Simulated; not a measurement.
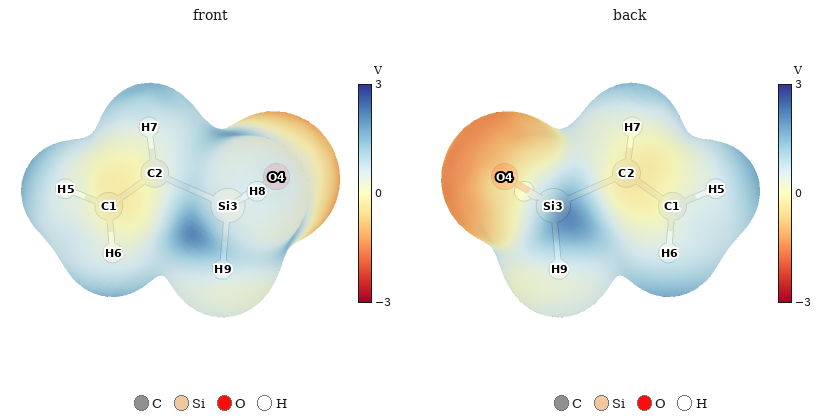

The picture shows: C₂H₅OSi (SMILES C=C[SiH2][O]) (doublet). The electrostatic potential painted on the density surface at 0.004 e/bohr³, seen from the front and from behind; the colour scale runs from red (negative) to blue (positive).

Geometry: PBE0-D4/def2-TZVP.

Method: UKS PBE0-D4/def2-TZVPP.

```yaml
atoms:
  - { symbol: C, position_ang: [0.0668, 1.4329, -0.5885] }
  - { symbol: C, position_ang: [0.2486, 0.1199, -0.7056] }
  - { symbol: Si, position_ang: [-0.1218, -1.0183, 0.7056] }
  - { symbol: O, position_ang: [-1.1777, -2.2385, 0.3335] }
  - { symbol: H, position_ang: [0.2871, 2.1254, -1.3963] }
  - { symbol: H, position_ang: [-0.3123, 1.8755, 0.3292] }
  - { symbol: H, position_ang: [0.6227, -0.2807, -1.6455] }
  - { symbol: H, position_ang: [1.0494, -1.8677, 1.0912] }
  - { symbol: H, position_ang: [-0.5742, -0.1946, 1.8595] }
```

Question: Describe the electrostatic potential map.

Answer: The most negative region (about −1.5 V, or −35 kcal/mol for a unit charge) lies over O4, the most positive (about +2.1 V, or +48 kcal/mol for a unit charge) over Si3. O4 is a likely acceptor of a hydrogen bond.

Timing: the PBE0-D4/def2-TZVPP single point behind this (9 atoms in its input) needed 8.5 s of wall time on 4 threads of Arm Neoverse V1. Launch command: `dft run in.yaml --threads 4 --pin off --events-out ev --progress --plain --max-ram 10444MiB`. The host was shared with other jobs. The program was a development build.
